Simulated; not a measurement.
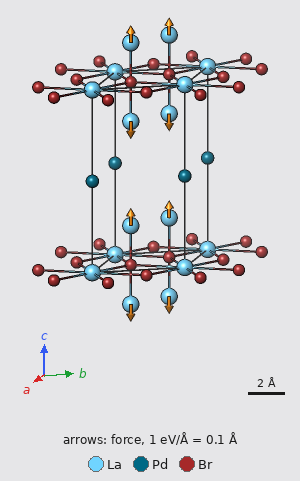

Starting geometry of crystalline La5PdBr2 (a generated structure, set up in P6/mmm) (coarse preliminary run) with the computed forces as orange arrows. A ball-and-stick model of the cell of the calculation, seen slightly off an axis.

All numbers below come from DFT PBE, scalar-relativistic, plane waves, PAW.

Input file:
```yaml
crystal:
  lattice:
    - [5.47885723, 0.0, 0.0]
    - [-2.73942862, 4.74482955, 0.0]
    - [0.0, 0.0, 10.58923607]
  atoms:
    - { symbol: La, position: [0.33333333, 0.66666667, 0.21491812] }
    - { symbol: La, position: [0.66666667, 0.33333333, 0.21491812] }
    - { symbol: La, position: [0.66666667, 0.33333333, 0.78508188] }
    - { symbol: La, position: [0.33333333, 0.66666667, 0.78508188] }
    - { symbol: La, position: [0.0, 0.0, 0.0] }
    - { symbol: Pd, position: [0.0, 0.0, 0.5] }
    - { symbol: Br, position: [0.33333333, 0.66666667, 0.0] }
    - { symbol: Br, position: [0.66666667, 0.33333333, 0.0] }
basis:
  ecutwfc: 420
kpoints:
  mp_grid: { grid: [6, 6, 2] }
hamiltonian:
  xc: pbe
scf:
  occupations: { method: gaussian, width: 0.1 }
  lower_state_search: "off"
output:
  forces: true
  stress: true
  eigenvalues: true
relax:
  adjacent_minimum: "off"
  f_tol: 0.04
  max_steps: 70
  cell: { stress_tol: 0.4 }
```

Launched with:
```bash
dft run input.yaml --threads 1 --pin off --max-ram 2560MiB --backend cpu --events-out ev --progress --plain --runs-dir out
```

Is this structure relaxed? If not, where do the atoms go?

It isn't relaxed: the largest force vector, on La atoms, is 10.34 eV/Å. The atoms end up moving mostly along the starting forces (cosine between the two patterns 1.00). After 8 accepted moves (10 points after the start) the energy has fallen by 12.833 eV per cell of the calculation. The largest force component goes from 10 to 0.019 eV/Å. The pressure goes from 18.16 to 0.00 GPa. The line search rejected the trial step at point 8 of the run, counted from 0. The SCF was repeated once at an unchanged geometry on a basis and grid sized afresh for the cell, which shifted the energy by 3.0 meV per cell of the calculation at most. The largest moves relative to the cell, 1.12 Å, are those of La1, La2, La3 and La4. La2 goes along +c. Pd and Br stay in place. Cell: a = b 5.479 → 5.465 Å (−0.2 %), c 10.589 → 8.917 Å (−15.8 %). Volume −16.2 %. Among the contacts that change: La1–La4 6.038 → 2.844 Å, La1–Br7 2.276 → 3.036 Å, La1–La2 3.163 → 3.155 Å, La5–Br7 3.163 → 3.155 Å. The space group stays P6/mmm (No. 191).

Run time: the PBE cell relaxation behind this (8 atoms in its input) took 8.2 min of wall time on one thread of Arm Neoverse N1, with a peak memory of 0.59 GiB. The host was shared with other jobs. The program was a development build.
